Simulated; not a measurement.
# SrSi (CsCl type): a single-point run

The task is a single-point run on SrSi (CsCl type). The structure is shown as the input types it.

Program: an electronic-structure code. Level of theory: DFT r2SCAN, scalar-relativistic, plane waves, PAW. These are calculated values, not measurements.

## Step 1: Starting point

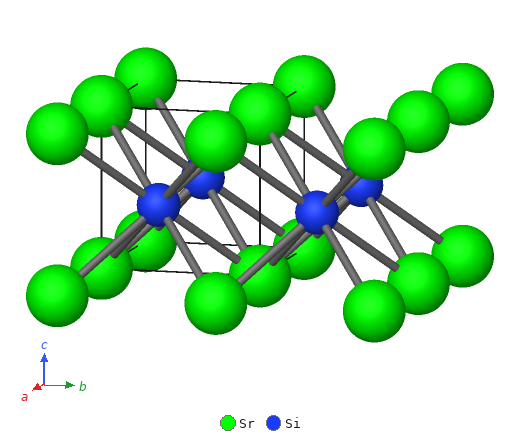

Start, viewed slightly off an axis; strontium green, silicon blue. 2×2×1 cells are drawn. Atoms on the faces are drawn again on the opposite ones.

Coordinates:

```xyz
2
Lattice="3.8112 0.0000 0.0000 0.0000 3.8112 0.0000 0.0000 0.0000 3.8112" Properties=species:S:1:pos:R:3 pbc="T T T"
Sr    0.0000    0.0000    0.0000
Si    1.9056    1.9056    1.9056
```

## Step 2: The calculation

Input file input.yaml:

```yaml
crystal:
  lattice:
    - [3.8112351836, 0.0, 0.0]
    - [0.0, 3.8112351836, 0.0]
    - [0.0, 0.0, 3.8112351836]
  atoms:
    - { symbol: Sr, position: [0.0, 0.0, 0.0] }
    - { symbol: Si, position: [0.5, 0.5, 0.5] }
basis:
  ecutwfc: 500
  ecutrho_ratio: 4
kpoints:
  mp_grid: { grid: [0, 10, 10] }
hamiltonian:
  xc: r2scan
scf:
  occupations: { method: gaussian, width: 0.05 }
  max_iter: 60
output:
  forces: true
  stress: true
```

Launch:

```console
$ dft run input.yaml --threads 2 --pin off --max-ram 2662MiB --backend cpu --events-out ev --progress --plain --runs-dir out
```

What happens when this is run?

The program refused the input before any cycle. The line that matters: «invalid value for `kpoints.mp_grid.grid`: each dimension must be in 1..=255»

Look at the input: kpoints.mp_grid.grid is [0, 10, 10]. The k-point mesh is ill-defined.

Remedy: set kpoints.mp_grid.grid to [10, 10, 10].

Time and hardware: the run behind this (2 atoms in its input) lasted 0.21 s of wall time on 2 threads of Arm Neoverse N1, with a peak memory of 0.1 GiB. The host was shared, so the time is rough. The program was a development build.
